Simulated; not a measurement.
# Structure: 1T-PdS₂ monolayer

1T-PdS₂ monolayer; a = 3.512 Å in the plane. This is the relaxed structure, by PBE with D3(BJ) dispersion.

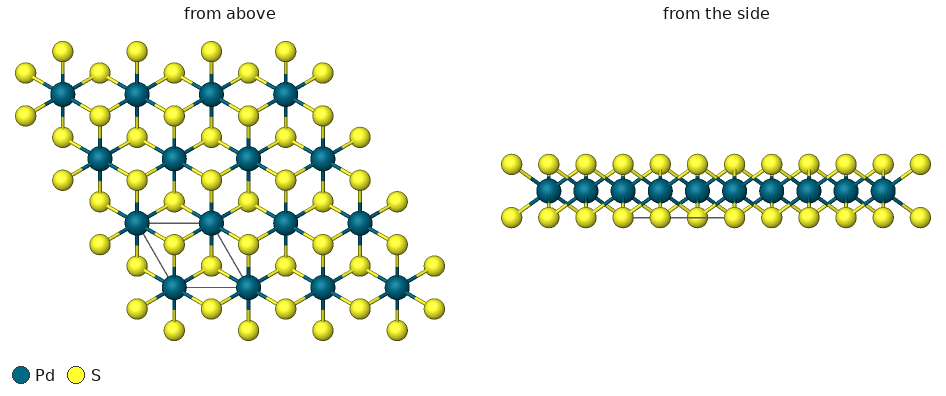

From bottom to top the planes hold S, Pd, S, and the layer measures 2.52 Å from the lowest to the highest nuclei. Around each Pd lie six S, at the corners of an octahedron, 2.39 Å away. Seen from above, the upper and lower neighbours of Pd show at different places, turned by about 60°, which tells the octahedron from a prism.

Run time: 12 s on 4 threads of Intel Xeon at 2.60GHz (Ice Lake), shared host (cell relaxation, PBE-D3(BJ), PdS2, 3 atoms, k-mesh 12×12×1, cutoff 420 eV).
